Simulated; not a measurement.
**C3H4AlF (SMILES C#[C][Al]([CH3])[F]): density, localisation and related maps**

```
atom    x (Å)    y (Å)    z (Å)
   C  -2.1212  -0.4631  -0.9663
   C  -1.6204   0.5401  -0.4721
   C   0.8836   2.8352  -0.3438
  Al  -0.7975   2.0964   0.2589
   F  -1.6107   2.8437   1.5090
   H  -2.5666  -1.3440  -1.3960
   H   1.2824   2.3120  -1.2273
   H   1.6474   2.7764   0.4511
   H   0.7860   3.9047  -0.5971
```

Geometry: r2SCAN-D4/def2-SVP.

All numbers below come from an electronic-structure code, isolated molecule in a Gaussian basis; Kohn-Sham density functional theory, functional PBE0.

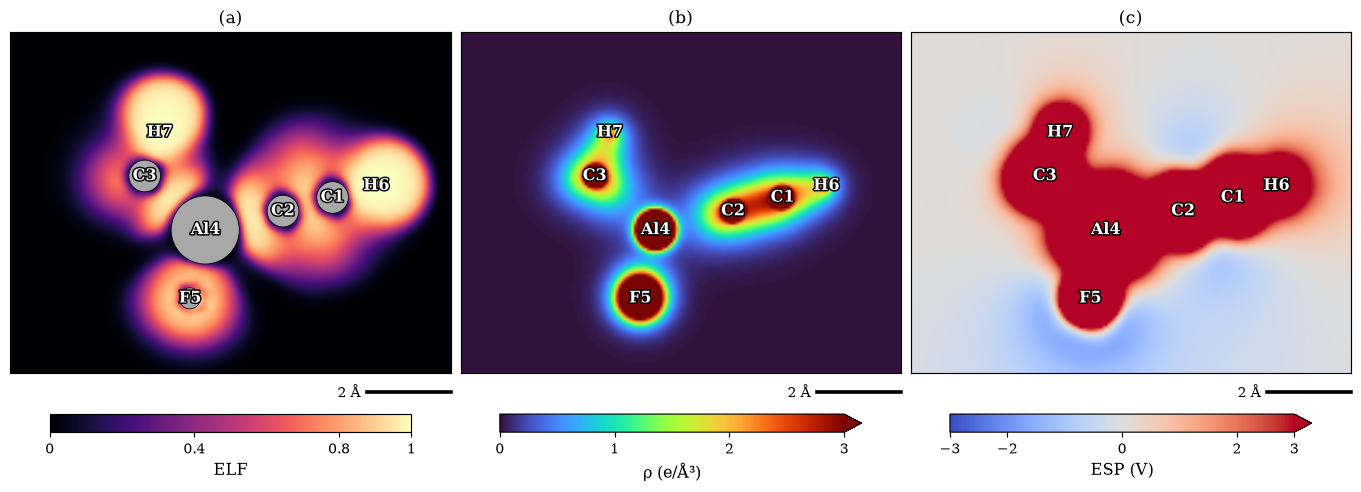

Figure 1. (a) electron localisation function; (b) total electron density; (c) electrostatic potential on the plane of atoms C3, Al4 and F5. Grey discs cover the atomic cores in the ELF map.

### Read the bonding off the picture.

Atoms in the plane: C, Al, F and H. C–C (1.23 Å): ρ is about 2.8 e/Å³ halfway; the ELF peaks at about 0.85 between the atoms: a short, multiple covalent bond. Al–F (1.67 Å): ρ is about 0.87 e/Å³ halfway; the ELF peaks at about 0.85 in the valence shell of F, 0.5 Å from its nucleus, and is about 0.35 at the midpoint. C–Al (1.91 Å): ρ at the midpoint is about 0.74 e/Å³; the ELF peaks at about 0.95 between the atoms, as expected for a shared but strongly polarised pair. C–H (1.08 Å): ρ at the midpoint is about 2.1 e/Å³; the ELF climbs to about 1 towards the hydrogen, as it does in any bond to H (a covalent bond by its length). The ELF also peaks beside F5, away from the bonds: lone-pair regions. In this plane, outside the dense part of the molecule, the potential is most negative (−1.6 V) near F5.

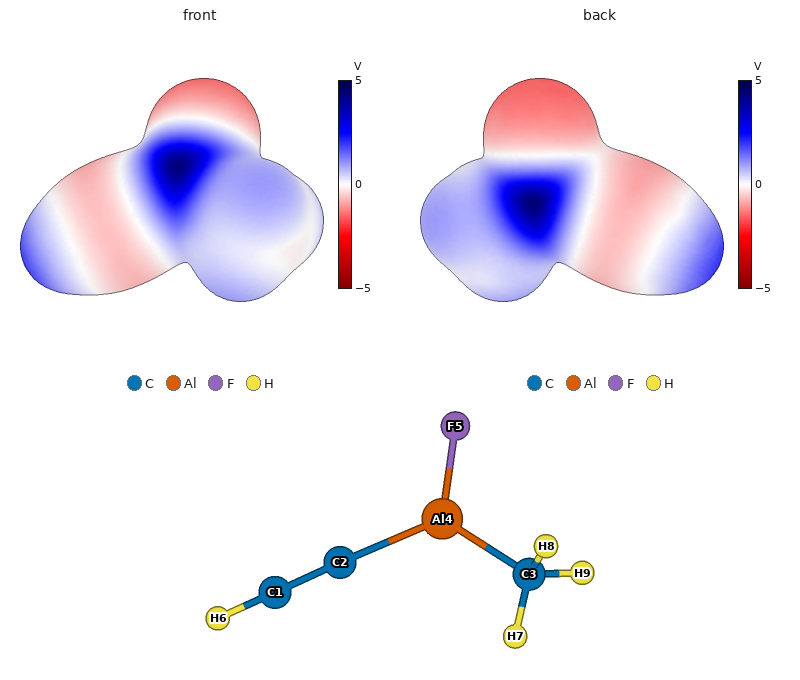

Figure 2. The molecular electrostatic potential painted on the density surface at 0.002 e/bohr³, seen from the front and from behind; the colour scale runs from red (negative) to blue (positive). The bare structure is drawn below in the same view.

### Describe the electrostatic potential map.

The most negative region (about −1.4 V) lies over F5, the most positive (about +4.1 V) over Al4.

### How polar is the molecule by this calculation?

Its dipole moment is 2.08 D.

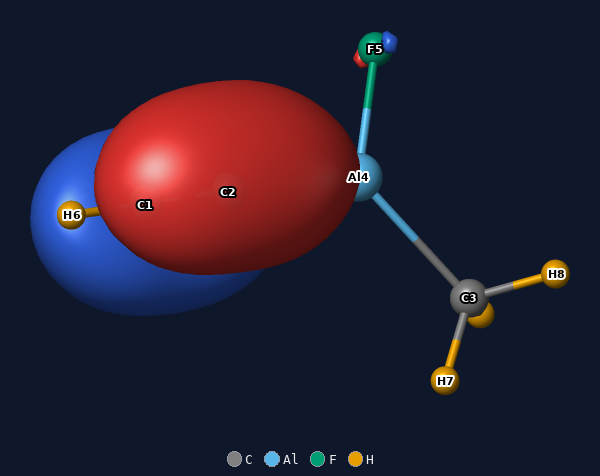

Figure 3. The HOMO−1 at ±0.1 Å⁻³ᐟ² (red and blue are the two phases), seen at a tilt.

### Describe this orbital and give its energy.

It lies mainly on C2 (about 45 %) and C1 (about 45 %); π-bonding across C2–C1. Its energy is −8.43 eV.

The run behind this (9 atoms in its input) took 6.9 s of wall time on 2 threads of Intel Xeon Platinum 8375C (Ice Lake). The command was `dft run input.yaml --threads 2 --pin off --max-ram 4350MiB --events-out events.jsonl --progress --plain --runs-dir runs`. The host was shared with other jobs. The program was a development build.
